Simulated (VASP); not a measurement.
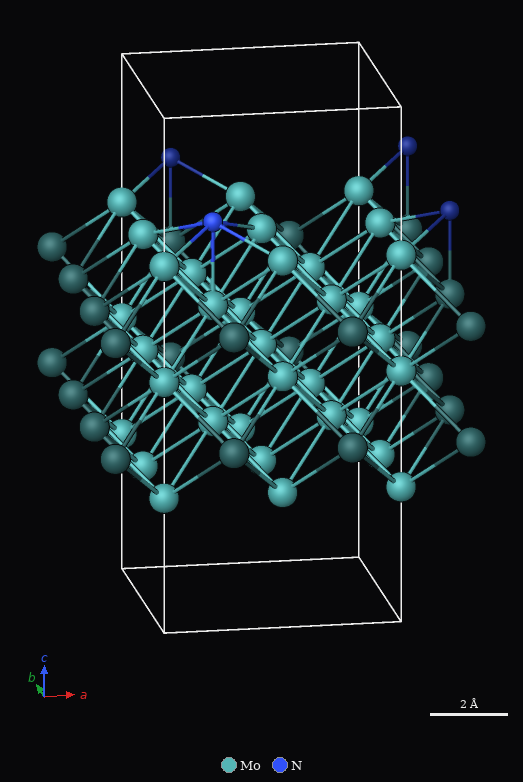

*The input geometry (ball-and-stick view of the cell of the calculation, with the vacuum cut short, seen slightly off an axis; neighbours outside the cell are drawn fainter).*

Near neighbours in the crystal (not all of them lie inside the picture): Mo has 4 Mo at 2.73 Å; Mo has 8 Mo at 2.73 Å; Mo has 8 Mo at 2.73 Å and 1 N at 2.28 Å; Mo has 4 Mo at 2.73 Å and 1 N at 2.33 Å; N has 5 Mo at 2.28 to 2.33 Å.

# Geometry relaxation, with input and output: Mo20N (part 1 of 4)

- system: Mo20N (slab, 21 atoms in the cell)
- method: Kohn-Sham DFT of a periodic cell, PBE with D3(BJ), VASP PAW PBE potentials, recommended (VASP 6.6.1)

The run did not end well.

OSZICAR:
```
N       E                     dE             d eps       ncg     rms          rms(c)
DAV:   1     0.254458105461E+04    0.25446E+04   -0.16579E+05  6152   0.124E+03
DAV:   2    -0.118406726314E+03   -0.26630E+04   -0.25886E+04  5104   0.409E+02
DAV:   3    -0.229139744631E+03   -0.11073E+03   -0.10657E+03  6056   0.673E+01
DAV:   4    -0.233821104761E+03   -0.46814E+01   -0.45125E+01  5824   0.103E+01
DAV:   5    -0.234060938979E+03   -0.23983E+00   -0.23563E+00  6152   0.181E+00    0.577E+01
DAV:   6    -0.238543771881E+03   -0.44828E+01   -0.23031E+02  5752   0.335E+01    0.399E+01
DAV:   7    -0.253110791464E+03   -0.14567E+02   -0.42950E+02  5776   0.429E+01    0.378E+01
DAV:   8    -0.232063183685E+03    0.21048E+02   -0.18149E+02  5992   0.266E+01    0.262E+01
DAV:   9    -0.218044295432E+03    0.14019E+02   -0.86232E+01  6312   0.194E+01    0.180E+01
DAV:  10    -0.212520640815E+03    0.55237E+01   -0.31484E+01  5992   0.105E+01    0.755E+00
DAV:  11    -0.212426065823E+03    0.94575E-01   -0.19194E+00  5880   0.315E+00    0.705E+00
DAV:  12    -0.212448432232E+03   -0.22366E-01   -0.10338E-01  5976   0.598E-01    0.713E+00
DAV:  13    -0.212368542341E+03    0.79890E-01   -0.29257E-01  6032   0.129E+00    0.510E+00
DAV:  14    -0.212267939137E+03    0.10060E+00   -0.17332E+00  5912   0.368E+00    0.484E+00
DAV:  15    -0.212232471865E+03    0.35467E-01   -0.41818E-01  5808   0.222E+00    0.517E+00
DAV:  16    -0.212174148817E+03    0.58323E-01   -0.11546E-01  5840   0.122E+00    0.417E+00
DAV:  17    -0.212120685510E+03    0.53463E-01   -0.11618E-01  5888   0.106E+00    0.289E+00
DAV:  18    -0.212103291215E+03    0.17394E-01   -0.69665E-02  6000   0.850E-01    0.207E+00
DAV:  19    -0.212087541219E+03    0.15750E-01   -0.38878E-02  6000   0.646E-01    0.112E+00
DAV:  20    -0.212085316153E+03    0.22251E-02   -0.19106E-02  5976   0.369E-01    0.457E-01
DAV:  21    -0.212085174382E+03    0.14177E-03   -0.84761E-03  5944   0.281E-01    0.204E-01
DAV:  22    -0.212085400253E+03   -0.22587E-03   -0.26011E-03  5904   0.161E-01    0.145E-01
DAV:  23    -0.212085543420E+03   -0.14317E-03   -0.98949E-04  5912   0.104E-01    0.912E-02
DAV:  24    -0.212085719068E+03   -0.17565E-03   -0.45207E-04  6016   0.711E-02    0.802E-02
DAV:  25    -0.212086016062E+03   -0.29699E-03   -0.34693E-04  5992   0.603E-02    0.122E-01
DAV:  26    -0.212086079724E+03   -0.63663E-04   -0.14201E-04  5872   0.416E-02    0.923E-02
DAV:  27    -0.212086118540E+03   -0.38815E-04   -0.17687E-04  5976   0.346E-02    0.235E-02
DAV:  28    -0.212086291700E+03   -0.17316E-03   -0.59898E-05  4824   0.192E-02    0.293E-02
DAV:  29    -0.212086338441E+03   -0.46741E-04   -0.14117E-05  4800   0.125E-02    0.221E-02
DAV:  30    -0.212086365610E+03   -0.27169E-04   -0.71555E-06  4632   0.852E-03    0.128E-02
DAV:  31    -0.212086389311E+03   -0.23701E-04   -0.79883E-06  4528   0.688E-03    0.343E-03
DAV:  32    -0.212086396500E+03   -0.71887E-05   -0.22865E-06  3688   0.388E-03    0.294E-03
DAV:  33    -0.212086412283E+03   -0.15783E-04   -0.99508E-07  3336   0.233E-03    0.260E-03
DAV:  34    -0.212086427949E+03   -0.15666E-04   -0.79569E-07  3352   0.194E-03    0.381E-03
DAV:  35    -0.212086442716E+03   -0.14767E-04   -0.37343E-07  3184   0.142E-03    0.428E-03
DAV:  36    -0.212086453402E+03   -0.10686E-04   -0.27608E-07  3120   0.119E-03    0.265E-03
DAV:  37    -0.212086460360E+03   -0.69586E-05   -0.29553E-07  2888   0.116E-03    0.664E-04
DAV:  38    -0.212086462997E+03   -0.26368E-05   -0.12809E-07  2632   0.692E-04    0.552E-04
DAV:  39    -0.212086463665E+03   -0.66795E-06   -0.33911E-08  2488   0.375E-04
   1 F= -.22220436E+03 E0= -.22219759E+03  d E =-.222204E+03
       N       E                     dE             d eps       ncg     rms          rms(c)
DAV:   1    -0.212061778943E+03    0.24684E-01   -0.13182E+02  4472   0.381E+01    0.359E+00
DAV:   2    -0.212500312049E+03   -0.43853E+00   -0.43307E+00  5216   0.617E+00    0.207E+00
DAV:   3    -0.213181017250E+03   -0.68071E+00   -0.39101E+00  6064   0.553E+00    0.509E+00
DAV:   4    -0.212451910925E+03    0.72911E+00   -0.16244E+00  6368   0.375E+00    0.105E+00
DAV:   5    -0.212463889075E+03   -0.11978E-01   -0.34241E-01  5752   0.193E+00    0.112E+00
DAV:   6    -0.212440102561E+03    0.23787E-01   -0.95846E-02  5948   0.108E+00    0.471E-01
DAV:   7    -0.212440880186E+03   -0.77763E-03   -0.19106E-02  5792   0.485E-01    0.268E-01
DAV:   8    -0.212440159381E+03    0.72081E-03   -0.62697E-03  5724   0.314E-01    0.137E-01
DAV:   9    -0.212440005521E+03    0.15386E-03   -0.15783E-03  5848   0.143E-01    0.721E-02
DAV:  10    -0.212439945164E+03    0.60357E-04   -0.34523E-04  5840   0.692E-02    0.343E-02
DAV:  11    -0.212439952311E+03   -0.71473E-05   -0.14208E-04  6000   0.356E-02    0.267E-02
DAV:  12    -0.212439948656E+03    0.36553E-05   -0.51055E-05  5408   0.250E-02    0.144E-02
DAV:  13    -0.212439958634E+03   -0.99779E-05   -0.22283E-05  4848   0.171E-02    0.779E-03
DAV:  14    -0.212439967834E+03   -0.92006E-05   -0.92315E-06  4688   0.112E-02    0.612E-03
DAV:  15    -0.212439974707E+03   -0.68734E-05   -0.32310E-06  3968   0.687E-03    0.432E-03
DAV:  16    -0.212439983898E+03   -0.91908E-05   -0.18660E-06  3576   0.519E-03    0.322E-03
DAV:  17    -0.212440009113E+03   -0.25214E-04   -0.35508E-06  3824   0.380E-03    0.246E-03
DAV:  18    -0.212440017431E+03   -0.83187E-05   -0.77851E-07  3352   0.282E-03    0.212E-03
DAV:  19    -0.212440027021E+03   -0.95900E-05   -0.70822E-07  3328   0.226E-03    0.138E-03
DAV:  20    -0.212440037219E+03   -0.10198E-04   -0.85274E-07  3384   0.216E-03    0.138E-03
DAV:  21    -0.212440044363E+03   -0.71441E-05   -0.56682E-07  3248   0.176E-03    0.111E-03
DAV:  22    -0.212440048823E+03   -0.44591E-05   -0.24761E-07  3088   0.115E-03    0.835E-04
DAV:  23    -0.212440054151E+03   -0.53284E-05   -0.34357E-07  3272   0.874E-04    0.528E-04
DAV:  24    -0.212440058516E+03   -0.43655E-05   -0.32231E-07  3128   0.675E-04    0.259E-04
DAV:  25    -0.212440060868E+03   -0.23519E-05   -0.15816E-07  2904   0.477E-04    0.201E-04
DAV:  26    -0.212440062293E+03   -0.14248E-05   -0.97835E-08  2928   0.402E-04    0.211E-04
DAV:  27    -0.212440062722E+03   -0.42936E-06   -0.24902E-08  2432   0.310E-04
   2 F= -.22256636E+03 E0= -.22256046E+03  d E =-.362002E+00
       N       E                     dE             d eps       ncg     rms          rms(c)
DAV:   1    -0.212376658111E+03    0.63404E-01   -0.45830E+01  4472   0.223E+01    0.237E+00
DAV:   2    -0.212528163854E+03   -0.15151E+00   -0.13962E+00  5216   0.358E+00    0.150E+00
DAV:   3    -0.212820470410E+03   -0.29231E+00   -0.17871E+00  6160   0.375E+00    0.343E+00
DAV:   4    -0.212503717483E+03    0.31675E+00   -0.58154E-01  6320   0.250E+00    0.706E-01
DAV:   5    -0.212506070422E+03   -0.23529E-02   -0.13362E-01  5640   0.127E+00    0.694E-01
DAV:   6    -0.212497166821E+03    0.89036E-02   -0.38172E-02  5864   0.696E-01    0.284E-01
DAV:   7    -0.212497204352E+03   -0.37531E-04   -0.61120E-03  5768   0.272E-01    0.153E-01
```

Parts of OUTCAR:
```
PREC = Accurate
   ENCUT = 400
   EDIFF = 1E-6
   ISMEAR = 1
   LREAL = Auto
   LASPH = T
   NELM = 60
   ISIF = 2
   GGA = PE
   IVDW = 12
   IBRION = 2
   NSW = 120
   EDIFFG = -0.03
   ISYM = 0
 IVDW          = 12
 VDW_S6        =  1.00000000  s6, scaling of the dipole-dipole dispersion
 VDW_S8        =  0.78750002  s8, scaling of the dipole-quadrupole dispersion
 VDW_A1        =  0.42890000  a1, scaling of the critical radii
 VDW_A2        =  4.44070005  a2, offset of the critical radii
 VDW_RADIUS    = 50.20216178  two-body interaction cutoff (in Angstroms)
 VDW_CNRADIUS  = 21.16708996  CN, coordination number cutoff (in Angstroms)

 ion  position               nearest neighbor table
   1  0.000  0.000  0.110-   5 2.73   6 2.73   7 2.73   8 2.73   9 3.15   3 3.15   2 3.15   3 3.15
                             2 3.15
   2  0.500  0.000  0.110-   5 2.73   6 2.73   7 2.73   8 2.73  10 3.15   4 3.15   1 3.15   4 3.15
                             1 3.15
   3  0.000  0.500  0.110-   5 2.73   6 2.73   7 2.73   8 2.73  11 3.15   4 3.15   1 3.15   1 3.15
                             4 3.15
   4  0.500  0.500  0.110-   5 2.73   6 2.73   7 2.73   8 2.73  12 3.15   3 3.15   2 3.15   2 3.15
                             3 3.15
   5  0.250  0.250  0.179-   9 2.73  10 2.73  11 2.73  12 2.73   1 2.73   2 2.73   3 2.73   4 2.73
                            13 3.15   7 3.15   6 3.15   7 3.15   6 3.15
   6  0.750  0.250  0.179-   9 2.73  10 2.73  11 2.73  12 2.73   1 2.73   2 2.73   3 2.73   4 2.73
                            14 3.15   8 3.15   5 3.15   8 3.15   5 3.15
   7  0.250  0.750  0.179-   9 2.73  10 2.73  11 2.73  12 2.73   1 2.73   2 2.73   3 2.73   4 2.73
                            15 3.15   8 3.15   5 3.15   5 3.15   8 3.15
   8  0.750  0.750  0.179-   9 2.73  10 2.73  11 2.73  12 2.73   1 2.73   2 2.73   3 2.73   4 2.73
                            16 3.15   7 3.15   6 3.15   6 3.15   7 3.15
   9  0.000  0.000  0.248-   5 2.73   6 2.73   7 2.73   8 2.73  13 2.73  14 2.73  15 2.73  16 2.73
                             1 3.15  10 3.15  11 3.15  11 3.15  10 3.15  17 3.15
  10  0.500  0.000  0.248-   5 2.73   6 2.73   7 2.73   8 2.73  13 2.73  14 2.73  15 2.73  16 2.73
                             2 3.15   9 3.15  12 3.15  12 3.15   9 3.15  18 3.15
  11  0.000  0.500  0.248-   5 2.73   6 2.73   7 2.73   8 2.73  13 2.73  14 2.73  15 2.73  16 2.73
                             3 3.15   9 3.15  12 3.15   9 3.15  12 3.15  19 3.15
  12  0.500  0.500  0.248-   5 2.73   6 2.73   7 2.73   8 2.73  13 2.73  14 2.73  15 2.73  16 2.73
                             4 3.15  10 3.15  11 3.15  10 3.15  11 3.15  20 3.15
  13  0.250  0.250  0.317-  21 2.28  18 2.73  19 2.73  20 2.73  17 2.73  10 2.73  11 2.73  12 2.73
                             9 2.73   5 3.15  15 3.15  14 3.15  15 3.15  14 3.15
  14  0.750  0.250  0.317-  17 2.73  18 2.73  19 2.73  20 2.73   9 2.73  10 2.73  11 2.73  12 2.73
                             6 3.15  13 3.15  16 3.15  16 3.15  13 3.15
  15  0.250  0.750  0.317-  17 2.73  18 2.73  19 2.73  20 2.73   9 2.73  10 2.73  11 2.73  12 2.73
                             7 3.15  13 3.15  16 3.15  13 3.15  16 3.15
  16  0.750  0.750  0.317-  17 2.73  18 2.73  19 2.73  20 2.73   9 2.73  10 2.73  11 2.73  12 2.73
                             8 3.15  14 3.15  15 3.15  14 3.15  15 3.15
  17  0.000  0.000  0.386-  21 2.33  14 2.73  15 2.73  16 2.73  13 2.73  19 3.15  18 3.15  19 3.15
                            18 3.15   9 3.15
  18  0.500  0.000  0.386-  21 2.33  14 2.73  15 2.73  16 2.73  13 2.73  20 3.15  17 3.15  20 3.15
                            17 3.15  10 3.15
  19  0.000  0.500  0.386-  21 2.33  14 2.73  15 2.73  16 2.73  13 2.73  20 3.15  17 3.15  17 3.15
                            20 3.15  11 3.15
  20  0.500  0.500  0.386-  21 2.33  14 2.73  15 2.73  16 2.73  13 2.73  19 3.15  18 3.15  18 3.15
                            19 3.15  12 3.15
  21  0.250  0.250  0.417-  13 2.28  17 2.33  18 2.33  19 2.33  20 2.33

IMPORTANT INFORMATION: All symmetrisations will be switched off!
NOSYMM: (Re-)initialisation of all symmetry stuff for point group C_1.

----------------------------------------------------------------------------------------

                                     Primitive cell

  volume of cell :     904.9320

  direct lattice vectors                    reciprocal lattice vectors
     6.300000000  0.000000000  0.000000000     0.158730159  0.000000000  0.000000000
     0.000000000  6.300000000  0.000000000     0.000000000  0.158730159  0.000000000
     0.000000000  0.000000000 22.800000000     0.000000000  0.000000000  0.043859649

  length of vectors
     6.300000000  6.300000000 22.800000000     0.158730159  0.158730159  0.043859649

  position of ions in fractional coordinates (direct lattice)
     0.000000000  0.000000000  0.109649123
     0.500000000  0.000000000  0.109649123
     0.000000000  0.500000000  0.109649123
     0.500000000  0.500000000  0.109649123
     0.250000000  0.250000000  0.178728070
     0.750000000  0.250000000  0.178728070
     0.250000000  0.750000000  0.178728070
     0.750000000  0.750000000  0.178728070
     0.000000000  0.000000000  0.247807018
     0.500000000  0.000000000  0.247807018
     0.000000000  0.500000000  0.247807018
     0.500000000  0.500000000  0.247807018
     0.250000000  0.250000000  0.316885965
     0.750000000  0.250000000  0.316885965
     0.250000000  0.750000000  0.316885965
     0.750000000  0.750000000  0.316885965
     0.000000000  0.000000000  0.385964912
     0.500000000  0.000000000  0.385964912
     0.000000000  0.500000000  0.385964912
     0.500000000  0.500000000  0.385964912
     0.250000000  0.250000000  0.416666667

  ion indices of the primitive-cell ions
   primitive index   ion index
                 1           1
                 2           2
                 3           3
                 4           4
                 5           5
                 6           6
                 7           7
                 8           8
                 9           9
                10          10
                11          11
                12          12
                13          13
                14          14
                15          15
                16          16
                17          17
                18          18
                19          19
                20          20
                21          21

----------------------------------------------------------------------------------------

 KPOINTS: Automatic mesh

Automatic generation of k-mesh.
 Grid dimensions read from file:
 generate k-points for:    5    5    1

 Generating k-lattice:

  Cartesian coordinates                     Fractional coordinates (reciprocal lattice)
     0.031746032  0.000000000  0.000000000     0.200000000  0.000000000  0.000000000
     0.000000000  0.031746032  0.000000000     0.000000000  0.200000000  0.000000000
     0.000000000  0.000000000  0.043859649     0.000000000  0.000000000  1.000000000

  Length of vectors
     0.031746032  0.031746032  0.043859649

  Shift w.r.t. Gamma in fractional coordinates (k-lattice)
     0.000000000  0.000000000  0.000000000

 Subroutine IBZKPT returns following result:
 ===========================================

 Found     13 irreducible k-points:

 Following reciprocal coordinates:
            Coordinates               Weight
  0.000000  0.000000  0.000000      1.000000
  0.200000  0.000000  0.000000      2.000000
  0.000000  0.200000  0.000000      2.000000
  0.400000  0.000000  0.000000      2.000000
  0.000000  0.400000  0.000000      2.000000
  0.200000  0.200000  0.000000      2.000000
 -0.200000  0.200000  0.000000      2.000000
  0.400000  0.200000  0.000000      2.000000
 -0.200000  0.400000  0.000000      2.000000
 -0.400000  0.200000  0.000000      2.000000
  0.200000  0.400000  0.000000      2.000000
  0.400000  0.400000  0.000000      2.000000
 -0.400000  0.400000  0.000000      2.000000
   k-points           NKPTS =     13   k-points in BZ     NKDIM =     13   number of bands    NBANDS=    172
   number of dos      NEDOS =    301   number of ions     NIONS =     21
   total plane-waves  NPLWV = 264600
   dimension x,y,z NGX =    42 NGY =   42 NGZ =  150
   dimension x,y,z NGXF=    84 NGYF=   84 NGZF=  300
   ions per type =              20   1
   NGX,Y,Z   is equivalent  to a cutoff of  11.08, 11.08, 10.94 a.u.
   NGXF,Y,Z  is equivalent  to a cutoff of  22.17, 22.17, 21.87 a.u.
 SYSTEM =  unknown system
   PREC   = accura    normal or accurate (medium, high low for compatibility)
   ISTART =      0    job   : 0-new  1-cont  2-samecut
   ICHARG =      2    charge: 1-file 2-atom 10-const
   ISPIN  =      1    spin polarized calculation?
   LNONCOLLINEAR =      F non collinear calculations
   LSORBIT =      F    spin-orbit coupling
   LASPH  =      T    aspherical Exc in radial PAW
   ENCUT  =  400.0 eV  29.40 Ry    5.42 a.u.  10.27 10.27 37.18*2*pi/ulx,y,z
   NELM   =     60;   NELMIN=  2; NELMDL= -5     # of ELM steps
   EDIFF  = 0.1E-05   stopping-criterion for ELM
   LREAL  =      T    real-space projection
   EDIFFG = -.3E-01   stopping-criterion for IOM
   NSW    =    120    number of steps for IOM
   IBRION =      2    ionic relax: 0-MD 1-quasi-New 2-CG
   NFREE  =      1    steps in history (QN), initial steepest desc. (CG)
   ISIF   =      2    stress and relaxation
   ISYM   =      0    0-nonsym 1-usesym 2-fastsym
   POTIM  = 0.5000    time-step for ionic-motion
   TEBEG  =    0.0;   TEEND  =   0.0 temperature during run
   PSTRESS=    0.0 pullay stress
   NELECT =     285.0000    total number of electrons
   NUPDOWN=      -1.0000    fix difference up-down
   EMIN   =  10.00;   EMAX   =-10.00  energy-range for DOS
   EFERMI =   0.00;   METHOD = LEGACY
   ISMEAR =     1;   SIGMA  =   0.10  broadening in eV -4-tet -1-fermi 0-gaus
   EFERMI_NEDOS =   21; number of points for ismear=-14 and -15
   IALGO  =     38    algorithm
   IMIX   =      4    mixing-type and parameters
     AMIX     =   0.40;   BMIX     =  1.00
     AMIX_MAG =   1.60;   BMIX_MAG =  1.00
  volume/ion in A,a.u.               =      43.09       290.80
  Fermi-wavevector in a.u.,A,eV,Ry     =   1.113827  2.104828 16.879537  1.240611
  Thomas-Fermi vector in A             =   2.250416
   LORBIT       =      0    0 simple, 1 ext, 2 COOP (PROOUT), +10 PAW based schemes
   GGA     = PE    functional components
   LHFCALC =     F    Hartree Fock is set to
   AEXX    =    0.0000 exact exchange contribution
   IVDW    =    12    specifies the selected vdW correction
   LEPSILON=     F    determine dielectric tensor
   LRPA    =     F    only Hartree local field effects (RPA)
 conjugate gradient relaxation of ions
 non-spin polarized calculation
 Methfessel and Paxton  Order N= 1 SIGMA  =   0.10
  energy-cutoff  :      400.00
  volume of cell :      904.93
 maximum number of plane-waves:     16479
 NGX is ok and might be reduce to    42
   NGX = 21   NGY = 21   NGZ = 75

--------------------------------------- Ionic step        1  -------------------------------------------

 number of electron     285.0000082 magnetization

 Free energy of the ion-electron system (eV)
  ---------------------------------------------------
  ext. energy  EPLUGINS =         0.00000000
  ---------------------------------------------------
  free energy    TOTEN  =      -212.08646366 eV

  energy without entropy =     -212.06615463  energy(sigma->0) =     -212.07969399

------------------------ aborting loop because EDIFF is reached ----------------------------------------

 Edisp (eV)  -10.11790

 E8    (eV) :    -4.9305

  FORCE on cell =-STRESS in cart. coord.  units (eV):
  Direction    XX          YY          ZZ          XY          YZ          ZX
  --------------------------------------------------------------------------------------
  Hartree148603.82589148603.82590************     0.00004     0.00000     0.00000
  -------------------------------------------------------------------------------------
  Total     -42.87092   -42.87091   -24.06630    -0.00001     0.00000    -0.00000
  in kB     -75.90274   -75.90272   -42.60925    -0.00002     0.00001    -0.00000
  external pressure =      -64.80 kB  Pullay stress =        0.00 kB

 VOLUME and BASIS-vectors are now :
```

The PBE+D3(BJ) relaxation behind this (21 atoms in its input) was stopped at its time limit after 71 min of wall time on 4 MPI ranks of Intel Xeon Platinum 8488C (Sapphire Rapids). The command was `mpirun -np 4 vasp_std > vasp.out`. The host was shared with other jobs, which can slow a run.
